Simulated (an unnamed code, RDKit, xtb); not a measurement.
**Isomers of C3H11N2PSi, a sample narrowed down**

Which of a sample of isomers of C3H11N2PSi is the most stable in the gas at 298.15 K, and what are its properties? The sample is small against all isomers, and the most stable one of this formula need not be in it.

Plan: many cheap relaxations first (GFN2-xTB), then density-functional screening, relaxation at B3LYP/def2-SVP, vibrations (at GFN2-xTB) and a final energy. The numbers are computed, not measured.

## Step 1: Possible bonding patterns

Isomers were taken from a list of plausible structures; this is a sample, not all of them. That gives 7 candidates.

| label | SMILES | spin |
| --- | --- | --- |
| c078 | C=N[Si@H](P)CNC | singlet |
| c352 | P[SiH]1NCCCN1 | singlet |
| c604 | N[Si@]1(P)CCCN1 | singlet |
| c719 | C=CCN[Si@H](N)P | singlet |
| c875 | C=C(C)[Si](N)(N)P | singlet |
| c985 | CN1CCN[Si@@H]1P | singlet |
| c996 | C=N[Si@](N)(P)CC | singlet |

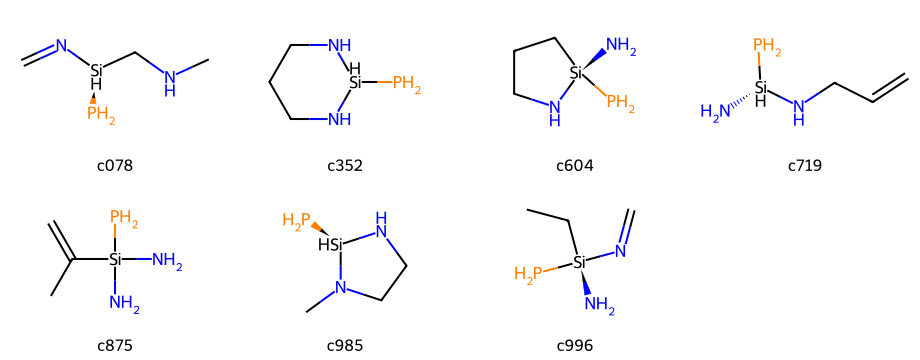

Structural formulas of the candidates.

Candidates are built by distance geometry, with a force field where one applies, in up to four conformers (letters a to d).

## Step 2: First filter: tight binding

All 27 starts are relaxed the same way. One of them, c078d (taken from a list of plausible isomers, embedded by distance geometry and MMFF94), in full:

File start.xyz:

```xyz
18
c078d
C      1.667652    -0.280971     2.362583
C     -0.289582     0.356282    -0.681126
C      0.639577    -1.069832    -2.440948
N      1.179359    -1.032347     1.341522
N      0.939756    -0.009350    -1.532124
P     -1.460452    -2.536240     0.601449
Si    -0.495403    -0.642988     0.897976
H      1.181254     0.514700     2.831009
H      2.733806    -0.516668     2.660276
H     -1.089883     0.076758     1.962414
H     -2.819512    -2.030463     0.604362
H     -1.499616    -2.931581     1.983311
H     -1.200269     0.286087    -1.261044
H     -0.132503     1.377947    -0.367024
H      1.649985    -0.248155    -0.870969
H      0.448908    -1.996481    -1.905120
H     -0.127698    -0.876309    -3.138819
H      1.543322    -1.221831    -3.108389
```

The run is started by

```bash
xtb start.xyz --gfn 2 --opt
```

The program printed, shortened:

```text
* xtb version 6.7.1
[...]
          :  # basis functions                  51          :
[...]
          :  # electrons                        42          :
[...]
          :  Hamiltonian                  GFN2-xTB          :
[...]
          :  net charge                          0          :
          :  unpaired electrons                  0          :
[...]
   *** convergence criteria satisfied after 14 iterations ***
[...]
   *** GEOMETRY OPTIMIZATION CONVERGED AFTER 28 ITERATIONS ***
[...]
   *** convergence criteria satisfied after 3 iterations ***
[...]
         ::                     SUMMARY                     ::
         :::::::::::::::::::::::::::::::::::::::::::::::::::::
         :: total energy             -22.082898941103 Eh    ::
         :: gradient norm              0.000694187499 Eh/a0 ::
         :: HOMO-LUMO gap              1.816345417775 eV    ::
         ::.................................................::
         :: SCC energy               -22.350273845685 Eh    ::
         :: -> isotropic ES            0.028858204487 Eh    ::
         :: -> anisotropic ES          0.003747088713 Eh    ::
         :: -> anisotropic XC          0.016899860378 Eh    ::
         :: -> dispersion             -0.014179231444 Eh    ::
         :: repulsion energy           0.267374904582 Eh    ::
         :: add. restraining           0.000000000000 Eh    ::
         :: total charge               0.000000000000 e     ::
         :::::::::::::::::::::::::::::::::::::::::::::::::::::
[...]
        21        2.0000           -0.3427965              -9.3280 (HOMO)
        22                         -0.2760470              -7.5116 (LUMO)
[...]
     #   Z          covCN         q      C6AA      α(0)
     1   6          2.803     0.047    26.922     8.500
     2   6          3.637    -0.081    22.443     6.815
     3   6          3.692    -0.027    21.245     6.595
     4   7          1.732    -0.261    27.559     7.767
     5   7          2.680    -0.244    26.363     7.626
     6  15          2.884    -0.274   173.144    23.645
     7  14          3.580     0.476    99.006    19.130
     8   1          0.924     0.025     2.660     2.551
     9   1          0.925     0.059     2.210     2.325
    10   1          0.915    -0.072     4.687     3.386
    11   1          0.977     0.017     2.776     2.604
    12   1          0.977     0.039     2.457     2.449
    13   1          0.924     0.020     2.726     2.582
    14   1          0.924     0.021     2.715     2.577
[...]
     #   Z sym  total        # sym  WBO       # sym  WBO       # sym  WBO
 ---------------------------------------------------------------------------
     1   6      3.959 --     4      1.958     9      0.957     8      0.957
     2   6      3.971 --     5      1.038    13      0.984    14      0.983
                             7      0.814
     3   6      3.987 --     5      1.033    18      0.982    17      0.982
                            16      0.946
     4   7      3.266 --     1      1.958     7      1.144
     5   7      3.119 --     2      1.038     3      1.033    15      0.957
     6  15      3.120 --    11      0.982    12      0.976     7      0.907
     7  14      3.819 --     4      1.144     6      0.907    10      0.852
                             2      0.814
     8   1      0.999 --     1      0.957
     9   1      0.996 --     1      0.957
    10   1      0.995 --     7      0.852
[...]
molecular dipole:
                 x           y           z       tot (Debye)
 q only:        0.234       0.555       0.422
   full:       -0.060       0.553       0.771       2.418
molecular quadrupole (traceless):
[...]
          | TOTAL ENERGY              -22.082898941103 Eh   |
          | GRADIENT NORM               0.000694187499 Eh/α |
          | HOMO-LUMO GAP               1.816345417775 eV   |
           -------------------------------------------------
[...]
```

## Step 3: What the search left

27 of the 27 relaxations converged; 3 ended on a minimum already found. 24 distinct structures remain, the lowest 22 here:

| label | start | SMILES after | spin | energy (kcal/mol) |
| --- | --- | --- | --- | --- |
| c352a | drawn | P[SiH]1NCCCN1 | singlet | 0.0 |
| c352c | drawn | P[SiH]1NCCCN1 | singlet | 1.1 |
| c352d | drawn | P[SiH]1NCCCN1 | singlet | 1.2 |
| c985d | drawn | CN1CCN[Si@@H]1P | singlet | 1.9 |
| c985c | drawn | CN1CCN[Si@@H]1P | singlet | 3.6 |
| c352b | drawn | P[SiH]1NCCCN1 | singlet | 3.8 |
| c604c | drawn | N[Si@]1(P)CCCN1 | singlet | 11.7 |
| c604b | drawn | N[Si@]1(P)CCCN1 | singlet | 12.4 |
| c719c | drawn | C=CCN[Si@H](N)P | singlet | 31.0 |
| c719d | drawn | C=CCN[Si@H](N)P | singlet | 32.3 |
| c719b | drawn | C=CCN[Si@H](N)P | singlet | 32.7 |
| c719a | drawn | C=CCN[Si@H](N)P | singlet | 33.0 |
| c875d | drawn | C=C(C)[Si](N)(N)P | singlet | 38.6 |
| c875b | drawn | C=C(C)[Si](N)(N)P | singlet | 38.7 |
| c875c | drawn | C=C(C)[Si](N)(N)P | singlet | 38.8 |
| c996c | drawn | C=N[Si@](N)(P)CC | singlet | 38.9 |
| c996d | drawn | C=N[Si@](N)(P)CC | singlet | 39.1 |
| c875a | drawn | C=C(C)[Si](N)(N)P | singlet | 39.1 |
| c996b | drawn | C=N[Si@](N)(P)CC | singlet | 39.1 |
| c996a | drawn | C=N[Si@](N)(P)CC | singlet | 39.4 |
| c078d | drawn | C=N[Si@H](P)CNC | singlet | 53.3 |
| c078b | drawn | C=N[Si@H](P)CNC | singlet | 53.9 |

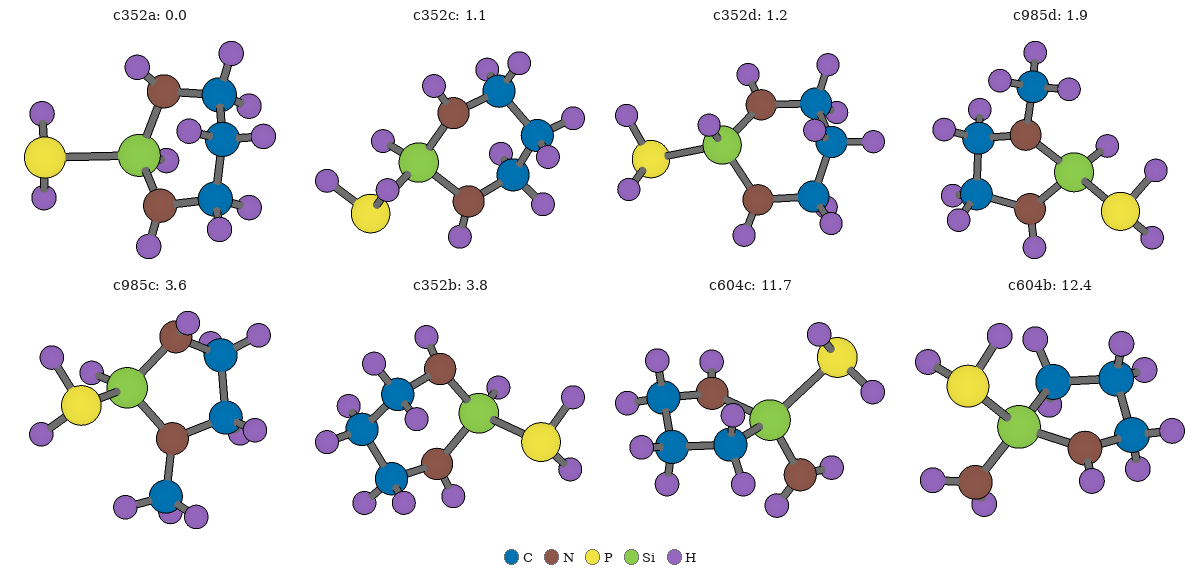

The 8 lowest minima that did not fall apart, with their GFN2-xTB energies in kcal/mol.

## Step 4: Single points on the low minima

A choice of the minima (the low ones first, few conformers of a pattern, up to a cap) and the lowest that fell apart get a single point at r2SCAN-D4/def2-SVP on the tight-binding geometry, and one at HF/STO-3G for comparison. The lowest singlets are also tried as triplets at the same geometry (label ending in t). Within 30 kcal/mol but not screened, among others: c352d, c352b. The first, c352a:

File input.yaml:

```yaml
crystal:
  periodic: [false, false, false]
  atoms:
    - symbol: C
      position_ang: [-0.114604, 0.272284, 0.847468]
    - symbol: C
      position_ang: [0.000891, -0.777741, -0.252763]
    - symbol: C
      position_ang: [-0.292843, -0.190312, -1.633215]
    - symbol: "N"
      position_ang: [0.858681, 1.325284, 0.649187]
    - symbol: N
      position_ang: [0.695392, 0.776695, -2.054677]
    - symbol: P
      position_ang: [2.973531, 2.947284, -1.110351]
    - symbol: Si
      position_ang: [0.941782, 2.041577, -0.912386]
    - symbol: H
      position_ang: [2.746809, 3.365825, -2.403574]
    - symbol: H
      position_ang: [2.574125, 4.158436, -0.587563]
    - symbol: H
      position_ang: [-0.161314, 2.983220, -1.209578]
    - symbol: H
      position_ang: [1.021468, 1.868986, 1.481959]
    - symbol: H
      position_ang: [0.067408, -0.201150, 1.817297]
    - symbol: H
      position_ang: [-1.139938, 0.671040, 0.852773]
    - symbol: H
      position_ang: [-0.697849, -1.589519, -0.043435]
    - symbol: H
      position_ang: [1.015902, -1.178912, -0.249263]
    - symbol: H
      position_ang: [-1.256220, 0.325793, -1.600263]
    - symbol: H
      position_ang: [-0.359488, -0.989582, -2.375735]
    - symbol: H
      position_ang: [1.511149, 0.332472, -2.449264]
basis:
  gaussian:
    orbitals: def2-SVP
total_charge: 0
hamiltonian:
  xc: r2scan
  dispersion: d4
scf:
  lower_state_search: off
```

The run is started by

```bash
dft run input.yaml --threads 4 --pin off --max-ram 7830MiB --events-out events.jsonl --progress --plain --runs-dir runs
```

The program printed, shortened:

```text
Warning: RAYON_NUM_THREADS=4 ignored (pool sized by the plan → 4); use --threads N
Functional definition: r2SCAN
  name "r2SCAN"
[...]
1859 factors; their error is unknown
[...]
mean field -23422.70761340 eV, -860.7686283110 hartree, gradient 2.7e-6 eV, S^2 0.000000; 0 other end points of the search recorded, 0 dependent functions left out
reference -23422.70762576 eV, -860.7686287651 hartree; 36, 36 occupied and 125, 125 virtual orbitals, 1859 factors
Total energy: -23422.84527810 eV, -860.7736873954 hartree
Checks for a lower state left out: stability, starts, cluster_reference, orbital_swaps, neighbouring_geometries, increment
```

It took 2.7 s on 4 threads of Arm Neoverse V2, shared host; peak memory 0.24 GiB.

Relative energies in kcal/mol, each column from its lowest structure that stays in one piece:

| label | SMILES | spin | GFN2-xTB | HF/STO-3G | r2SCAN-D4/def2-SVP |
| --- | --- | --- | --- | --- | --- |
| c604c | N[Si@]1(P)CCCN1 | singlet | 11.7 | 0.0 | 0.0 |
| c604b | N[Si@]1(P)CCCN1 | singlet | 12.4 | 0.9 | 0.2 |
| c352c | P[SiH]1NCCCN1 | singlet | 1.1 | 11.7 | 14.9 |
| c352a | P[SiH]1NCCCN1 | singlet | 0.0 | 11.7 | 16.8 |
| c985d | CN1CCN[Si@@H]1P | singlet | 1.9 | 16.2 | 24.5 |
| c985c | CN1CCN[Si@@H]1P | singlet | 3.6 | 17.7 | 27.0 |
| c604ct | N[Si@]1(P)CCCN1 | triplet | – | – | 132.3 |
| c352ct | P[SiH]1NCCCN1 | triplet | – | – | 140.3 |

Measured from c604c, GFN2-xTB misplaces c985c by 35 kcal/mol against r2SCAN-D4/def2-SVP, so minima dropped on its energies alone could hide the lowest isomer.

## Step 5: Relaxing the best candidates

3 candidates are relaxed at B3LYP/def2-SVP (chosen among the lowest in one piece, one conformer a pattern). The first, c604c:

File input.yaml:

```yaml
crystal:
  periodic: [false, false, false]
  atoms:
    - symbol: C
      position_ang: [-0.789905, -0.680916, 0.219960]
    - symbol: C
      position_ang: [-0.851798, -1.488436, -1.071426]
    - symbol: C
      position_ang: [-1.491828, -0.610322, -2.142352]
    - symbol: "N"
      position_ang: [1.363932, 1.332815, -0.246781]
    - symbol: "N"
      position_ang: [-0.893785, 0.701271, -2.013062]
    - symbol: P
      position_ang: [-1.283191, 2.922716, 0.405984]
    - symbol: Si
      position_ang: [-0.333218, 1.055328, -0.417535]
    - symbol: H
      position_ang: [1.704872, 2.279678, -0.258776]
    - symbol: H
      position_ang: [2.018245, 0.717710, -0.702095]
    - symbol: H
      position_ang: [-2.427310, 2.302483, 0.870223]
    - symbol: H
      position_ang: [-0.662785, 2.819146, 1.632851]
    - symbol: H
      position_ang: [-0.074771, -1.107593, 0.917075]
    - symbol: H
      position_ang: [-1.765607, -0.681498, 0.704905]
    - symbol: H
      position_ang: [-1.407918, -2.419692, -0.952631]
    - symbol: H
      position_ang: [0.164479, -1.731380, -1.384747]
    - symbol: H
      position_ang: [-2.580695, -0.572380, -1.992573]
    - symbol: H
      position_ang: [-1.302630, -1.012303, -3.143539]
    - symbol: H
      position_ang: [-1.242567, 1.382344, -2.666906]
basis:
  gaussian:
    orbitals: def2-SVP
hamiltonian:
  xc: {name: B3LYP}
scf:
  lower_state_search: off
relax:
  f_tol: 0.006
```

The run is started by

```bash
dft run input.yaml --threads 4 --pin off --max-ram 7830MiB --events-out events.jsonl --progress --plain --runs-dir runs
```

The program printed, shortened:

```text
Warning: RAYON_NUM_THREADS=4 ignored (pool sized by the plan → 4); use --threads N
[...]
Functional definition: B3LYP
  name "B3LYP"
[...]
1772 factors; integrals over basis functions are off by at most 3.8e-4 eV
[...]
mean field -23429.45035193 eV, -861.0164193816 hartree, gradient 2.1e-6 eV, S^2 0.000000; 0 other end points of the search recorded, 0 dependent functions left out
[...]
reference -23429.45064051 eV, -861.0164299865 hartree; 36, 36 occupied and 125, 125 virtual orbitals, 1772 factors
relax step   1: F+E_penalty+E_count = -23429.45035193 eV  Δ(F+E_penalty+E_count) = +0.000e0 eV  max|allowed force component| = 1.032e0 eV/Å  Δτ_max = 0.0000 Å  (17 SCF iters, accepted)
[...]
relax step   5: F+E_penalty+E_count = -23429.60933491 eV  Δ(F+E_penalty+E_count) = -1.665e-2 eV  max|allowed force component| = 5.407e-2 eV/Å  Δτ_max = 0.0917 Å  (18 SCF iters, accepted)
[...]
Atom 9 at    -2.539815     2.315692     0.516707 Å, force     0.002225     0.000435     0.000140 eV/Å
Atom 10 at    -0.946934     2.529270     1.859462 Å, force    -0.000420     0.001582    -0.001656 eV/Å
Atom 11 at     0.064998    -1.114077     0.894381 Å, force     0.000171    -0.000062     0.000263 eV/Å
Atom 12 at    -1.628124    -0.598108     0.817616 Å, force     0.000466    -0.000283     0.001036 eV/Å
Atom 13 at    -1.554050    -2.391297    -0.876342 Å, force    -0.000516     0.000413    -0.000213 eV/Å
Atom 14 at     0.047448    -1.868644    -1.428193 Å, force    -0.000452     0.000711     0.000206 eV/Å
Atom 15 at    -2.648304    -0.518605    -1.958489 Å, force    -0.000108     0.000668     0.000189 eV/Å
Atom 16 at    -1.414539    -1.026072    -3.129397 Å, force    -0.000279     0.000271     0.000396 eV/Å
Atom 17 at    -1.071269     1.375199    -2.743938 Å, force    -0.000297     0.001297     0.000953 eV/Å
Dipole moment:     0.124092    -0.189985    -0.229979 e Å
Checks for a lower state left out: stability, starts, cluster_reference, orbital_swaps, neighbouring_geometries, increment
```

It took 40 s on 4 threads of Arm Neoverse V2, shared host; peak memory 0.46 GiB.

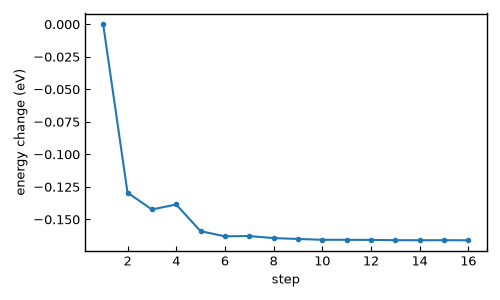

Energy along the run, all evaluated steps.

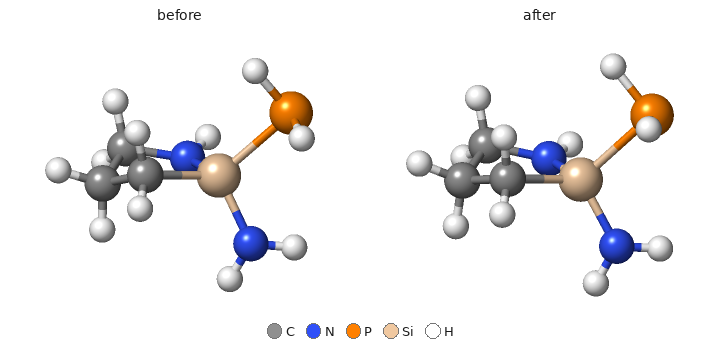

Before and after, at one scale.

After the run. Some bond lengths: C1–C2 1.545 Å, C2–C3 1.541 Å, C3–N5 1.460 Å, C1–Si7 1.901 Å, N4–Si7 1.736 Å, N5–Si7 1.746 Å, P6–Si7 2.289 Å, N4–H8 1.016 Å, N4–H9 1.017 Å, P6–H10 1.429 Å, P6–H11 1.430 Å, C1–H12 1.101 Å, C1–H13 1.104 Å, C2–H14 1.103 Å, C2–H15 1.104 Å, C3–H16 1.112 Å. Some angles: C1–C2–C3 108.6°, C2–C1–Si7 103.7°, C2–C3–N5 106.5°, C3–N5–Si7 114.6°, C1–Si7–N4 114.0°, C1–Si7–N5 92.5°, C1–Si7–P6 119.0°, N4–Si7–N5 118.4°, N4–Si7–P6 102.4°, N5–Si7–P6 111.6°.

## Step 6: Ranking at B3LYP/def2-SVP

| label | spin | r2SCAN-D4/def2-SVP (kcal/mol) | B3LYP/def2-SVP, relaxed (kcal/mol) | time |
| --- | --- | --- | --- | --- |
| c604c | singlet | 0.0 | 0.0 | 40 s |
| c352c | singlet | 14.9 | 11.7 | 38 s |
| c985d | singlet | 24.5 | 20.1 | 52 s |

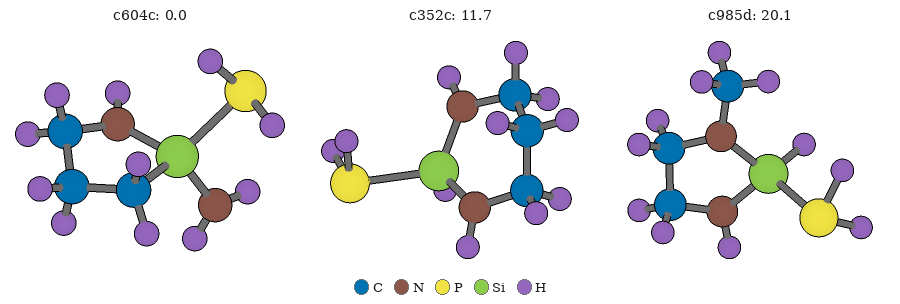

The relaxed structures, with energies at B3LYP/def2-SVP in kcal/mol.

## Step 7: Vibrations and thermal terms

The lowest few in one piece go on as finalists. In this search the thermal terms come from GFN2-xTB at its own nearest minimum. The first, c604c:

File start.xyz:

```xyz
18
c604c
C     -0.695617    -0.673881     0.231188
C     -0.924223    -1.503323    -1.052411
C     -1.550997    -0.589547    -2.123009
N      1.450296     1.431668    -0.286386
N     -0.884233     0.703979    -2.007703
P     -1.232180     2.891314     0.506246
Si    -0.237695     1.050928    -0.423834
H      1.761837     2.395342    -0.365059
H      2.146922     0.799133    -0.672264
H     -2.539815     2.315692     0.516707
H     -0.946934     2.529270     1.859462
H      0.064998    -1.114077     0.894381
H     -1.628124    -0.598108     0.817616
H     -1.554050    -2.391297    -0.876342
H      0.047448    -1.868644    -1.428193
H     -2.648304    -0.518605    -1.958489
H     -1.414539    -1.026072    -3.129397
H     -1.071269     1.375199    -2.743938
```

The run is started by

```bash
xtb start.xyz --gfn 2 --ohess tight
```

The program printed, shortened:

```text
* xtb version 6.7.1
[...]
          :  # basis functions                  51          :
[...]
          :  # electrons                        42          :
[...]
          :  Hamiltonian                  GFN2-xTB          :
[...]
          :  net charge                          0          :
          :  unpaired electrons                  0          :
[...]
   *** convergence criteria satisfied after 13 iterations ***
[...]
   *** GEOMETRY OPTIMIZATION CONVERGED AFTER 23 ITERATIONS ***
[...]
   *** convergence criteria satisfied after 3 iterations ***
[...]
         ::                     SUMMARY                     ::
         :::::::::::::::::::::::::::::::::::::::::::::::::::::
         :: total energy             -22.149288169917 Eh    ::
         :: gradient norm              0.000424329597 Eh/a0 ::
         :: HOMO-LUMO gap              4.562222418345 eV    ::
         ::.................................................::
         :: SCC energy               -22.415620372392 Eh    ::
         :: -> isotropic ES            0.039371245737 Eh    ::
         :: -> anisotropic ES          0.005267349377 Eh    ::
         :: -> anisotropic XC          0.008728919601 Eh    ::
         :: -> dispersion             -0.014252406785 Eh    ::
         :: repulsion energy           0.266332202475 Eh    ::
         :: add. restraining           0.000000000000 Eh    ::
         :: total charge               0.000000000000 e     ::
         :::::::::::::::::::::::::::::::::::::::::::::::::::::
[...]
        21        2.0000           -0.3579633              -9.7407 (HOMO)
        22                         -0.1903048              -5.1785 (LUMO)
[...]
molecular dipole:
                 x           y           z       tot (Debye)
 q only:        0.472      -0.264      -0.236
   full:        0.239      -0.615      -0.301       1.844
molecular quadrupole (traceless):
[...]
          | TOTAL ENERGY              -22.149288169923 Eh   |
          | TOTAL ENTHALPY            -21.995195938731 Eh   |
          | TOTAL FREE ENERGY         -22.041681797030 Eh   |
          | GRADIENT NORM               0.000424326404 Eh/α |
[...]
```

## Step 8: Zero-point energy and free-energy terms

As xtb prints them, at 298.15 K, with its own treatment of low modes:

| label | SMILES | spin | lowest mode (cm⁻¹) | zero-point (kcal/mol) | G − E (kcal/mol) |
| --- | --- | --- | --- | --- | --- |
| c604c | N[Si@]1(P)CCCN1 | singlet | 66 | 89.7 | 67.5 |
| c352c | P[SiH]1NCCCN1 | singlet | 82 | 89.2 | 67.7 |
| c985d | CN1CCN[Si@@H]1P | singlet | 71 | 88.5 | 66.6 |

## Step 9: Last filter: a higher level

Each finalist gets a single point at CCSD(T)/def2-SVP + MP2/def2-TZVPP - MP2/def2-SVP.

c604c, CCSD(T)/def2-SVP:

File input.yaml:

```yaml
crystal:
  periodic: [false, false, false]
  atoms:
    - symbol: C
      position_ang: [-0.695617, -0.673881, 0.231188]
    - symbol: C
      position_ang: [-0.924223, -1.503323, -1.052411]
    - symbol: C
      position_ang: [-1.550997, -0.589547, -2.123009]
    - symbol: N
      position_ang: [1.450296, 1.431668, -0.286386]
    - symbol: N
      position_ang: [-0.884233, 0.703979, -2.007703]
    - symbol: P
      position_ang: [-1.232180, 2.891314, 0.506246]
    - symbol: Si
      position_ang: [-0.237695, 1.050928, -0.423834]
    - symbol: H
      position_ang: [1.761837, 2.395342, -0.365059]
    - symbol: H
      position_ang: [2.146922, 0.799133, -0.672264]
    - symbol: H
      position_ang: [-2.539815, 2.315692, 0.516707]
    - symbol: H
      position_ang: [-0.946934, 2.529270, 1.859462]
    - symbol: H
      position_ang: [0.064998, -1.114077, 0.894381]
    - symbol: H
      position_ang: [-1.628124, -0.598108, 0.817616]
    - symbol: H
      position_ang: [-1.554050, -2.391297, -0.876342]
    - symbol: H
      position_ang: [0.047448, -1.868644, -1.428193]
    - symbol: H
      position_ang: [-2.648304, -0.518605, -1.958489]
    - symbol: H
      position_ang: [-1.414539, -1.026072, -3.129397]
    - symbol: H
      position_ang: [-1.071269, 1.375199, -2.743938]
basis:
  gaussian:
    orbitals: def2-SVP
correlation:
  method: ccsd_t
  frozen_orbitals: {C: 1, P: 5, Si: 5, "N": 1, H: 0}
```

The run is started by

```bash
dft run input.yaml --threads 4 --pin off --max-ram 7830MiB --events-out events.jsonl --progress --plain --runs-dir runs
```

The program printed, shortened:

```text
Warning: RAYON_NUM_THREADS=4 ignored (pool sized by the plan → 4); use --threads N
Functional definition: HF
  name "HF"
[...]
1627 factors; integrals over basis functions are off by at most 1.2e-3 eV
[...]
mean field -23354.86582754 eV, -858.2754886654 hartree, gradient 9.5e-7 eV, S^2 0.000000; 0 other end points of the search recorded, 0 dependent functions left out
15 core orbitals not correlated: weight in the atoms' cores, before any rotation towards them, 1.000 or more for the frozen orbitals, at most 0.000 for the correlated occupied ones
reference -23354.86582754 eV, -858.2754886654 hartree; 21, 21 occupied and 125, 125 virtual orbitals, 1627 factors
second order -26.53475552 eV of doubles, -0.00000000 eV of singles
cycle   1  -27.88601907 eV  change    -1.4e0 eV  update   1.1e-1
[...]
cycle   9  -28.74421952 eV  change   -3.7e-7 eV  update   1.8e-5
perturbative correction -0.90077733 eV, -0.0331029564 hartree
Total energy: -23384.51082439 eV, -859.3649222056 hartree
```

Run time: 35 s. Hardware: 4 threads of Arm Neoverse V2, shared host; peak memory 1.6 GiB.

[end of part 1 of 2]
